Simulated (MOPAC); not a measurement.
**S2F2 (Difluorodisulfane): PM6-D3**

We compute a structure relaxation of S2F2 (Difluorodisulfane). 

The calculation is run with MOPAC 23.2.5.

3 further runs of the same task are left out: 1 that didn't finish, 2 set aside as unsound or not needed.

## Step 1: The structure to begin with

S2F2 has 4 atoms, charge 0, and is taken as a singlet. As SMILES, `FSSF`. All atoms were displaced at random from a relaxed shape. The run starts from this shape.

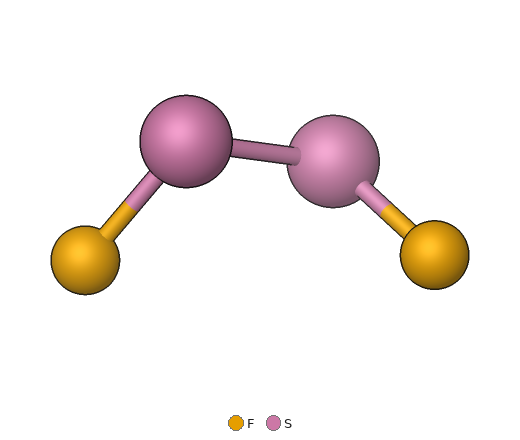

The structure, seen from a chosen angle (fluorine amber, sulfur pink).

## Step 2: A structure relaxation at PM6-D3

The input, calc.mop:

```
PM6-D3 DISP CYCLES=300 GNORM=0.02 PRECISE BONDS AUX(PRECISION=6) THREADS=1
F2S2 optimise
FSSF
F     -1.804507    -0.229392    -0.633506
S     -0.451756     0.803655    -0.620404
S      1.039592    -0.296513    -0.207462
F      1.221855    -0.274999     1.467809
```

On the command line:

```
mopac calc.mop
```

calc.out:

```text
MOPAC v23.2.5
PM6-D3 CALCULATION RESULTS
[...]
 *  GNORM      - EXIT WHEN GRADIENT NORM DROPS BELOW 0.020
[...]
           Empirical Formula: F2 S2  =     4 atoms
      MOLECULAR POINT GROUP   :   C2
[...]
 CYCLE:     1 TIME:   0.008 TIME LEFT:  2.00D  GRAD.:    95.181 HEAT: -73.58644
[...]
 CYCLE:    16 TIME:   0.008 TIME LEFT:  2.00D  GRAD.:     0.018 HEAT: -79.48506
[...]
     SCF FIELD WAS ACHIEVED
[...]
                              SUM =        -79.48506 KCAL/MOL = FINAL HEAT OF FORMATION
          TOTAL ENERGY            =      -1290.62795 EV
          ELECTRONIC ENERGY       =      -2657.03686 EV
          CORE-CORE REPULSION     =       1366.40891 EV
          COSMO AREA              =        102.15 SQUARE ANGSTROMS
          COSMO VOLUME            =         87.34 CUBIC ANGSTROMS
          GRADIENT NORM           =          0.01751          =       0.00876 PER ATOM
          IONIZATION POTENTIAL    =          9.917320 EV
          HOMO LUMO ENERGIES (EV) =         -9.917 -1.594
          NO. OF FILLED LEVELS    =         13
          MOLECULAR WEIGHT        =        102.1168         POINT GROUP:  C2
[...]
                             CARTESIAN COORDINATES
   1    F       -1.783029195    -0.168008616    -0.649338958
   2    S       -0.509069236     0.755783916    -0.632555371
   3    S        1.063229912    -0.286025080    -0.145014109
   4    F        1.244122861    -0.287820078     1.418304658
           Empirical Formula: F2 S2  =     4 atoms
      MOLECULAR POINT GROUP   :   C2
[...]
              NET ATOMIC CHARGES AND DIPOLE CONTRIBUTIONS
  ATOM NO.   TYPE          CHARGE      No. of ELECS.   s-Pop       p-Pop       d-Pop
    1          F          -0.219613        7.2196     1.97653     5.24308
    2          S           0.219612        5.7804     1.94965     3.58416     0.24657
    3          S           0.219616        5.7804     1.94965     3.58417     0.24656
    4          F          -0.219616        7.2196     1.97653     5.24309
 DIPOLE           X         Y         Z       TOTAL
 POINT-CHG.     1.153     0.976    -1.631     2.224
 HYBRID        -0.348    -0.294     0.492     0.670
 SUM            0.805     0.682    -1.140     1.553
[...]
 * JOB ENDED NORMALLY *
[...]
```

It took 0.14 s on 1 thread of Arm Neoverse N1, shared host.

Steps, from the record of the run:

| step | energy from the first frame kept (eV) | largest force (eV/Å) |
| --- | --- | --- |
| 0 | 0.0000 | 2.4157 |
| 1 | -0.0223 | 3.2748 |
| 2 | -0.2422 | 0.4797 |
| 3 | -0.2539 | 0.1517 |
| 4 | -0.2549 | 0.0473 |
| 5 | -0.2550 | 0.0473 |
| 6 | -0.2554 | 0.0257 |
| 7 | -0.2556 | 0.0185 |
| 8 | -0.2556 | 0.0163 |
| 9 | -0.2557 | 0.0184 |
| 10 | -0.2557 | 0.0128 |
| 11 | -0.2557 | 0.0116 |
| 12 | -0.2558 | 0.0104 |
| 13 | -0.2558 | 0.0048 |
| 14 | -0.2558 | 0.0010 |
| 15 | -0.2558 | 0.0005 |

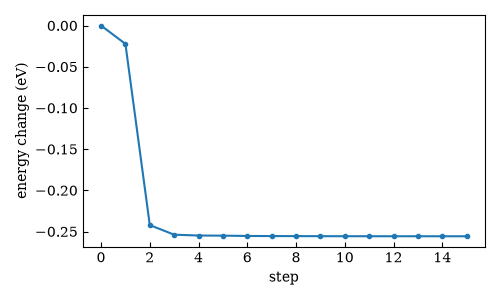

Energy along the run.

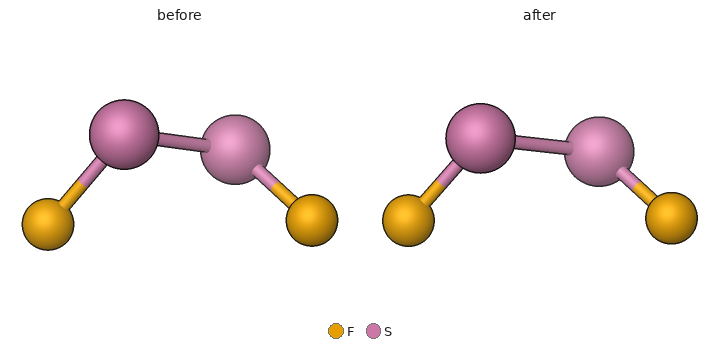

Before and after, at one scale.

After the run. Bond lengths: F1–S2 1.574 Å, S2–S3 1.948 Å, S3–F4 1.574 Å. Angles: F1–S2–S3 110.0°, S2–S3–F4 110.0°.

## Step 3: Summary of results

At PM6-D3:

```
               quantity           value
total energy at the end    -47.42970 Eh
          dipole moment          1.55 D
            HOMO energy        -9.92 eV
            LUMO energy        -1.59 eV
          HOMO–LUMO gap         8.32 eV
      dispersion energy    -1.65 kJ/mol
      heat of formation  -79.5 kcal/mol
```

At the final geometry: Bond lengths: F1–S2 1.574 Å, S2–S3 1.948 Å, S3–F4 1.574 Å. Angles: F1–S2–S3 110.0°, S2–S3–F4 110.0°. The optimisation took 15 steps and changed the energy by -0.256 eV.
